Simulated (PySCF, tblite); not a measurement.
# C5H8N2: vibronic structure

Wanted: vibronic structure for C5H8N2 (`Cc1c[nH]cc1N`).

Computed with tblite 0.8.0 and PySCF 2.14.0 and routines of our own; the level stands in each step. Atoms count from 0.

### 1 The starting structure

15 atoms, charge 0, multiplicity 1; geometry from: force field or distance geometry start.

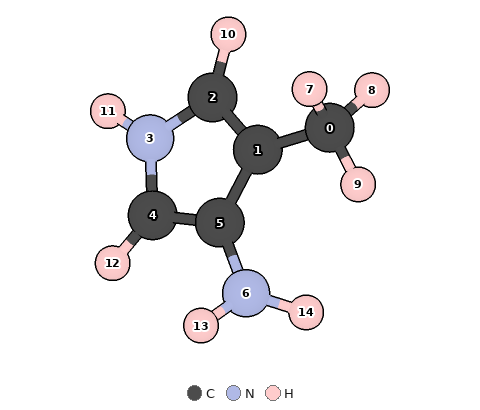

The starting geometry (carbon dark grey, nitrogen light blue, hydrogen pink).

### 2 Relaxing the molecule with GFN2-xTB

Job settings and geometry (Å):

```
{"job": {"kind": "relax", "xc": "GFN2-xTB", "basis": "xTB"}, "charge": 0, "multiplicity": 1}
C     -1.792500    -0.683400     0.244300
C     -0.356500    -0.440800     0.067900
C      0.638900    -1.418800     0.105700
N      1.851900    -0.831800    -0.093900
C      1.672700     0.502800    -0.225200
C      0.299400     0.749100    -0.134100
N     -0.345900     2.013800    -0.227200
H     -1.953000    -0.949200     1.322700
H     -2.152500    -1.560100    -0.340000
H     -2.329000     0.254900    -0.034300
H      0.415900    -2.477800     0.250700
H      2.749500    -1.375400    -0.104700
H      2.410800     1.256000    -0.385500
H      0.088900     2.787600     0.344200
H     -1.202900     2.180900    -0.812600
```

Launch:

```sh
OMP_NUM_THREADS=1 python excited_run.py task.json out
```

One launch serves the whole session: the jobs run in the order shown.

What it wrote:

```text
step      E/eV     max force
  0    -560.27337    2.399
  1    -560.53774    1.257
  2    -560.60459    0.669
  3    -560.64785    0.466
  4    -560.67636    0.407
  5    -560.68829    0.291
  6    -560.70483    0.301
  7    -560.71572    0.279
  8    -560.72221    0.250
  9    -560.72638    0.195
 10    -560.73070    0.191
 11    -560.73606    0.226
 12    -560.74238    0.219
 13    -560.74981    0.242
 14    -560.76073    0.474
 15    -560.77773    0.774
 16    -560.80686    0.697
 17    -560.85522    0.957
 18    -560.78942    2.873
 19    -560.89865    0.753
 20    -560.91000    0.320
 21    -560.92195    0.259
 22    -560.93512    0.446
 23    -560.93864    0.144
 24    -560.94045    0.093
 25    -560.94271    0.095
 26    -560.94379    0.097
 27    -560.94484    0.083
 28    -560.94541    0.077
 29    -560.94605    0.080
 30    -560.94670    0.081
 31    -560.94726    0.058
 32    -560.94770    0.059
 33    -560.94814    0.052
 34    -560.94860    0.062
 35    -560.94897    0.052
 36    -560.94917    0.031
 37    -560.94930    0.035
 38    -560.94940    0.024
 39    -560.94950    0.028
 40    -560.94958    0.026
 41    -560.94968    0.035
 42    -560.94981    0.043
 43    -560.94993    0.028
 44    -560.95003    0.024
 45    -560.95009    0.024
 46    -560.95017    0.028
 47    -560.95032    0.039
 48    -560.95052    0.037
 49    -560.95072    0.041
 50    -560.95091    0.039
 51    -560.95113    0.046
 52    -560.95148    0.055
 53    -560.95201    0.074
 54    -560.95271    0.083
 55    -560.95356    0.093
 56    -560.95457    0.094
 57    -560.95572    0.096
 58    -560.95424    0.220
 59    -560.95719    0.075
 60    -560.95773    0.075
 61    -560.95841    0.069
 62    -560.95891    0.067
 63    -560.95991    0.082
 64    -560.96068    0.138
 65    -560.96186    0.142
 66    -560.96274    0.115
 67    -560.96433    0.117
 68    -560.96549    0.107
 69    -560.96816    0.111
 70    -560.96916    0.097
 71    -560.97047    0.078
 72    -560.97107    0.051
 73    -560.97138    0.042
 74    -560.97181    0.043
 75    -560.97213    0.054
 76    -560.97259    0.061
 77    -560.97311    0.072
 78    -560.97368    0.066
 79    -560.97418    0.055
 80    -560.97469    0.047
 81    -560.97508    0.049
 82    -560.97563    0.044
 83    -560.97589    0.037
 84    -560.97603    0.036
 85    -560.97620    0.034
 86    -560.97649    0.051
 87    -560.97703    0.058
 88    -560.97727    0.042
 89    -560.97742    0.024
 90    -560.97751    0.025
 91    -560.97762    0.024
 92    -560.97772    0.022
 93    -560.97782    0.029
 94    -560.97788    0.020
 95    -560.97793    0.018
 96    -560.97797    0.013
 97    -560.97799    0.010
 98    -560.97800    0.009
```

The steps of the relaxation: (not every step is listed)

| step | energy from step 0 (eV) | largest force (eV/Å) |
| --- | --- | --- |
| 0 | 0.0000 | 2.3990 |
| 1 | -0.2644 | 1.2573 |
| 2 | -0.3312 | 0.6688 |
| 3 | -0.3745 | 0.4658 |
| 4 | -0.4030 | 0.4065 |
| 5 | -0.4149 | 0.2908 |
| 6 | -0.4315 | 0.3007 |
| 7 | -0.4424 | 0.2787 |
| 8 | -0.4488 | 0.2499 |
| 16 | -0.5335 | 0.6970 |
| 24 | -0.6671 | 0.0935 |
| 32 | -0.6743 | 0.0589 |
| 40 | -0.6762 | 0.0262 |
| 48 | -0.6771 | 0.0367 |
| 56 | -0.6812 | 0.0939 |
| 64 | -0.6873 | 0.1385 |
| 72 | -0.6977 | 0.0513 |
| 80 | -0.7013 | 0.0472 |
| 88 | -0.7039 | 0.0421 |
| 93 | -0.7044 | 0.0289 |
| 94 | -0.7045 | 0.0203 |
| 95 | -0.7046 | 0.0179 |
| 96 | -0.7046 | 0.0130 |
| 97 | -0.7046 | 0.0102 |
| 98 | -0.7046 | 0.0090 |

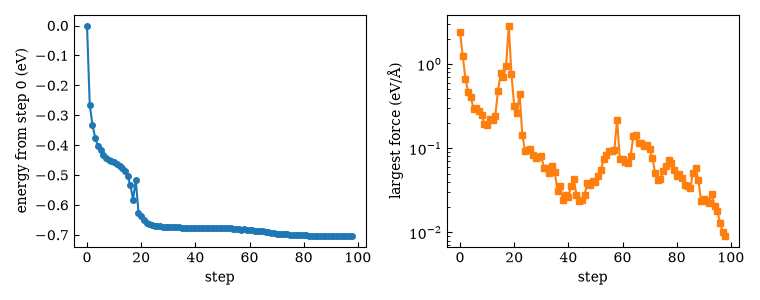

Energy and force, step by step.

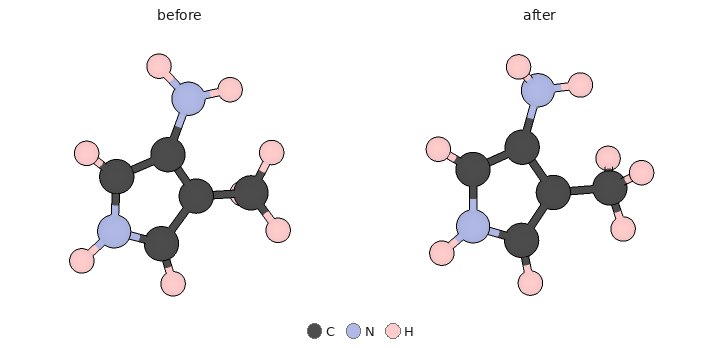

The geometry before (left) and after (right).

Bond lengths before and after, largest changes first:

| bond | before (Å) | after (Å) | change (Å) |
| --- | --- | --- | --- |
| C1–C5 | 1.374 | 1.421 | +0.047 |
| N6–H13 | 1.056 | 1.011 | -0.045 |
| N3–H11 | 1.049 | 1.005 | -0.045 |
| N6–H14 | 1.051 | 1.011 | -0.040 |
| C0–H7 | 1.122 | 1.090 | -0.032 |
| C0–H8 | 1.113 | 1.087 | -0.026 |
| C4–C5 | 1.398 | 1.372 | -0.026 |
| C1–C2 | 1.396 | 1.371 | -0.025 |

The final coordinates are the input of the step that follows.

### 3 Infrared spectrum with GFN2-xTB

Job settings and geometry (Å):

```
{"job": {"kind": "ir", "xc": "GFN2-xTB", "basis": "xTB"}, "charge": 0, "multiplicity": 1}
C     -1.825552    -0.679830     0.206506
C     -0.355154    -0.470451     0.065350
C      0.616873    -1.431018    -0.042337
N      1.824434    -0.821831    -0.156444
C      1.648784     0.533880    -0.125250
C      0.307108     0.785555     0.013625
N     -0.310162     2.031012     0.167266
H     -2.193838    -0.208016     1.117275
H     -2.050725    -1.742671     0.247970
H     -2.363574    -0.247036    -0.639013
H      0.525554    -2.499560    -0.044481
H      2.711060    -1.288176    -0.234103
H      2.476170     1.211587    -0.194144
H      0.238693     2.791133    -0.209972
H     -1.254084     2.043413    -0.194159
```

What it wrote:

```text
mode    cm-1     km/mol
  1     113.9      0.30
  2     224.1      7.35
  3     237.4      3.03
  4     253.9     24.36
  5     314.5      9.01
  6     410.1      0.88
  7     452.2     62.58
  8     580.2     22.55
  9     601.4     18.30
 10     608.7      0.55
 11     700.5     15.57
 12     748.2     46.56
 13     755.3     10.16
 14     788.8    263.49
 15     866.7      1.08
 16     999.7      9.74
 17    1043.5      3.98
 18    1051.2      8.34
 19    1090.2      9.99
 20    1105.3     14.82
 21    1195.7     25.32
 22    1226.5      4.31
 23    1321.0    141.27
 24    1403.3      0.34
 25    1409.9      2.83
 26    1437.6      3.04
 27    1487.5      2.50
 28    1492.5      7.44
 29    1512.5     16.70
 30    1571.1     34.68
 31    1635.0     58.56
 32    2974.8     50.10
 33    3004.3     35.04
 34    3040.8     32.88
 35    3155.3     35.73
 36    3161.5     26.68
 37    3418.5      6.41
 38    3464.4      0.81
 39    3495.3      7.81
```

Which atoms move in the most intense modes:

| cm⁻¹ | km/mol | atoms |
| --- | --- | --- |
| 452 | 62.6 | H11 48 %, N3 32 % |
| 748 | 46.6 | N6 25 %, N3 19 %, C0 17 % |
| 789 | 263.5 | H13 34 %, H14 30 %, N6 16 % |
| 1321 | 141.3 | N3 23 %, C4 21 %, C2 14 %, H10 11 % |
| 1635 | 58.6 | C5 36 %, C1 22 %, C4 19 %, C2 13 % |
| 2975 | 50.1 | H9 86 % |
| 3004 | 35.0 | H7 87 % |
| 3155 | 35.7 | H10 91 % |

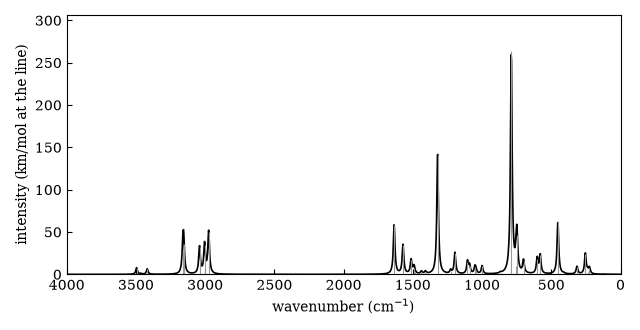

The infrared spectrum from these modes, unscaled. Lines are broadened to a width of 14 cm⁻¹ (Lorentzian).

### 4 Vibronic structure: TDDFT PBE/def2-SVP

The job, as its differences from that of step 3:

```diff
@@ -1,2 +1,2 @@
-{"job": {"kind": "ir", "xc": "GFN2-xTB", "basis": "xTB"}, "charge": 0, "multiplicity": 1}
+{"job": {"kind": "vib", "xc": "PBE", "basis": "def2-SVP", "tda": false}, "charge": 0, "multiplicity": 1}
 C     -1.825552    -0.679830     0.206506
```

With the program's defaults for keys left out, this is: TDDFT PBE/def2-SVP vertical-gradient vibronic structure (displaced harmonic oscillators, Condon), gas phase.

What it wrote:

```text
final grid: 55920 points
cycle   1  E = -304.1339375282  dE =  1.011e+00  |g| = 5.975e-01  |ddm| = 4.447e+00
cycle   2  E = -303.9879934535  dE =  1.459e-01  |g| = 9.527e-01  |ddm| = 2.212e+00
cycle   3  E = -304.2187414997  dE = -2.307e-01  |g| = 2.438e-01  |ddm| = 1.659e+00
cycle   4  E = -304.2340308172  dE = -1.529e-02  |g| = 4.558e-02  |ddm| = 3.170e-01
cycle   5  E = -304.2344811323  dE = -4.503e-04  |g| = 1.767e-02  |ddm| = 6.087e-02
cycle   6  E = -304.2345413779  dE = -6.025e-05  |g| = 6.985e-03  |ddm| = 2.120e-02
cycle   7  E = -304.2345521558  dE = -1.078e-05  |g| = 2.358e-03  |ddm| = 8.920e-03
cycle   8  E = -304.2345536299  dE = -1.474e-06  |g| = 3.177e-04  |ddm| = 2.945e-03
cycle   9  E = -304.2345536545  dE = -2.457e-08  |g| = 1.078e-04  |ddm| = 5.415e-04
cycle  10  E = -304.2345536570  dE = -2.498e-09  |g| = 3.658e-05  |ddm| = 1.206e-04
cycle  11  E = -304.2345536572  dE = -2.577e-10  |g| = 1.456e-05  |ddm| = 5.298e-05
converged SCF energy = -304.2345536572

Singlet excitations (eV, f): 4.856 (0.0019)  5.049 (0.0049)  5.327 (0.0473)  5.694 (0.0031)  5.864 (0.0031)  5.905 (0.0047)

State S1  4.8559 eV  f = 0.00192  H->L+1 0.94
  relaxed dipole 1.634 D, largest gradient of the excitation energy 0.0628 Eh/bohr
  mode    cm-1        S   lambda/meV  Raman
   39   3495.3    0.1931      83.7   1.000
   14    788.8    0.8488      83.0   0.224
   31   1635.0    0.3101      62.9   0.351
   37   3418.5    0.1054      44.7   0.522
    1    113.9    2.3256      32.8   0.013
    4    253.9    0.9083      28.6   0.025
    9    601.4    0.3393      25.3   0.052
   19   1090.2    0.1668      22.5   0.084
   10    608.7    0.2359      17.8   0.037
   12    748.2    0.1804      16.7   0.043
    6    410.1    0.2038      10.4   0.015
   25   1409.9    0.0584      10.2   0.049
  reorganisation energy 0.4993 eV, total S 6.583, 0-0 4.3566 eV
  absorption maximum 4.669 eV, width 0.676 eV

State S3  5.3269 eV  f = 0.04727  H->L 0.73
  relaxed dipole 3.623 D, largest gradient of the excitation energy 0.0592 Eh/bohr
  mode    cm-1        S   lambda/meV  Raman
   14    788.8    0.6200      60.6   0.678
   25   1409.9    0.2864      50.1   1.000
    4    253.9    1.1112      35.0   0.126
   19   1090.2    0.2293      31.0   0.479
   10    608.7    0.3965      29.9   0.258
   24   1403.3    0.1678      29.2   0.581
   22   1226.5    0.1632      24.8   0.431
   23   1321.0    0.1353      22.2   0.415
    9    601.4    0.2563      19.1   0.163
   16    999.7    0.1334      16.5   0.234
   30   1571.1    0.0814      15.9   0.353
    6    410.1    0.2714      13.8   0.080
  reorganisation energy 0.3926 eV, total S 4.587, 0-0 4.9343 eV
  absorption maximum 5.262 eV, width 0.522 eV

State T1  4.1261 eV  f = 0.00000  H->L 0.92
  relaxed dipole 2.258 D, largest gradient of the excitation energy 0.0949 Eh/bohr
  mode    cm-1        S   lambda/meV  Raman
   25   1409.9    0.9291     162.4   1.000
    4    253.9    1.9417      61.1   0.068
   31   1635.0    0.2474      50.2   0.358
   19   1090.2    0.3261      44.1   0.210
   23   1321.0    0.2223      36.4   0.210
   24   1403.3    0.1927      33.5   0.205
   14    788.8    0.3198      31.3   0.108
    6    410.1    0.4108      20.9   0.037
   22   1226.5    0.1279      19.4   0.104
   10    608.7    0.2231      16.8   0.045
    2    224.1    0.5546      15.4   0.015
    9    601.4    0.1669      12.4   0.033
  reorganisation energy 0.5733 eV, total S 6.729, 0-0 3.5528 eV
  absorption maximum 4.061 eV, width 0.674 eV
```

It took 41 s on 1 thread of Arm Neoverse N1, shared host; peak memory 0.63 GiB.

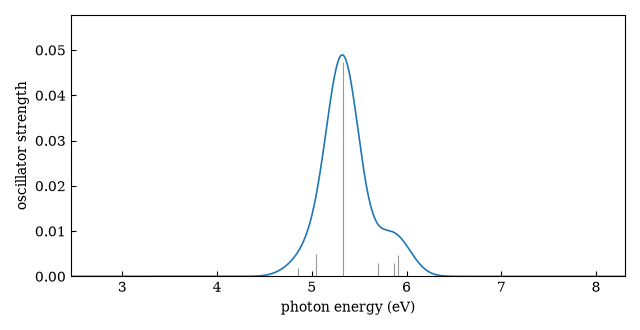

Absorption lines of the singlets. Lines are broadened to a width of 0.40 eV (Gaussian).

### 5 Summary of results

```
                                                                                    quantity                     value
                                                                     strongest infrared band      789 cm⁻¹, 263 km/mol
                                                                zero-point energy (GFN2-xTB)             77.7 kcal/mol
S1: vertical, reorganisation, 0-0, total S (step 4, TDDFT PBE/def2-SVP, modes from GFN2-xTB)  4.86, 0.50, 4.36 eV; 6.6
S3: vertical, reorganisation, 0-0, total S (step 4, TDDFT PBE/def2-SVP, modes from GFN2-xTB)  5.33, 0.39, 4.93 eV; 4.6
  T1: vertical, reorganisation, 0-0, total S (step 4, TDA PBE/def2-SVP, modes from GFN2-xTB)  4.13, 0.57, 3.55 eV; 6.7
```

**Reading.** All 39 modes are real, so the xTB geometry is a minimum. The strongest single mode, at 789 cm⁻¹, moves mainly H13 and H14. Unscaled tight-binding wavenumbers are off by several per cent, some by more. Its intensities can rank the bands wrongly. The vibronic model keeps the ground-state modes (from xTB) and shifts them along the gradient alone, so it can miss much of the relaxation that a full optimisation finds.
